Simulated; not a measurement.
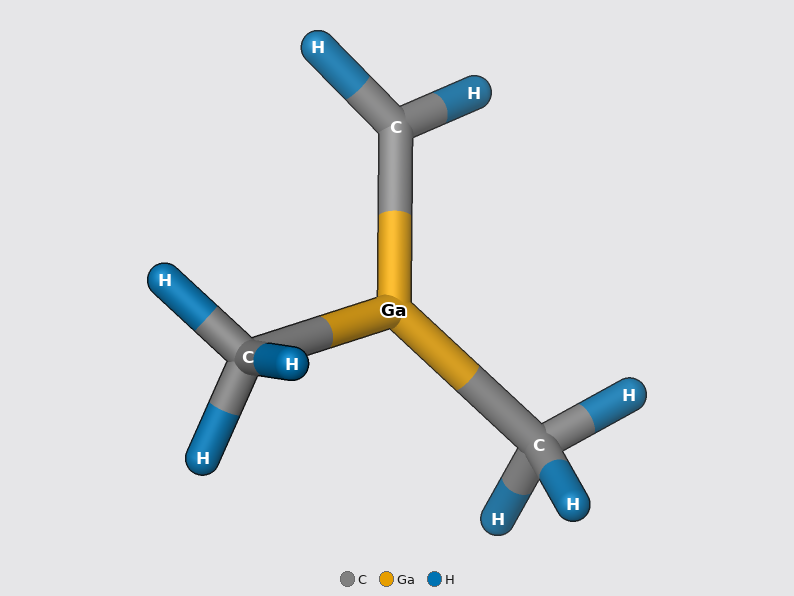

Charge 0, doublet. The computed structure is the end point of a PBE0-D4/def2-TZVP optimisation. Level of theory: UKS r2SCAN-D4/def2-TZVPP.

Question: Estimate the ⟨S²⟩ of the determinant.

Answer: 0.756.

Question: Estimate the dispersion correction.

Answer: −5.1 kJ/mol.

Time and hardware: the r2SCAN-D4/def2-TZVPP run behind this (12 atoms in its input) took 6 s of wall time on 4 threads of AMD EPYC 7R13. The host was shared with other jobs. The program was a development build.
